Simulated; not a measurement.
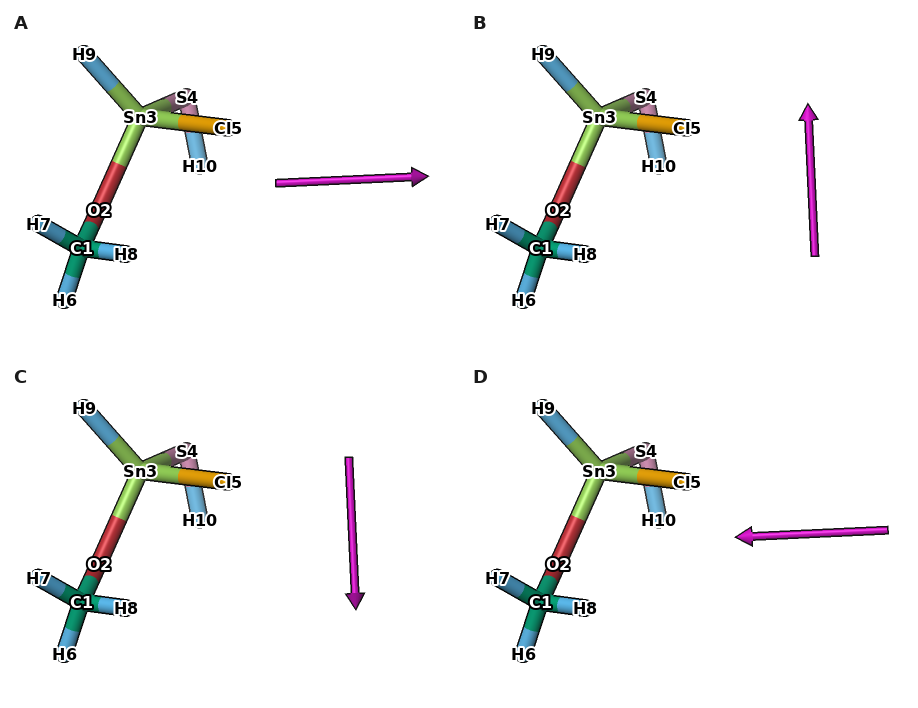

The same molecule four times, each with an arrow. The geometry was computed by an optimisation with PBE0-D4/def2-TZVP. No frequency run is at hand to confirm it as a minimum. Method: RKS r2SCAN-D4/def2-TZVPP, core potentials on Sn.

Which arrow points along the dipole moment, from the negative to the positive end?

D. The dipole moment is 1.48 D; it points from the side of Cl5 to the side of H7 (the outermost atoms at the two ends).

The r2SCAN-D4/def2-TZVPP single point behind this (10 atoms in its input) took 8 s of wall time on 2 threads of AMD EPYC 7R13. The host was shared with other jobs. The program was a development build.
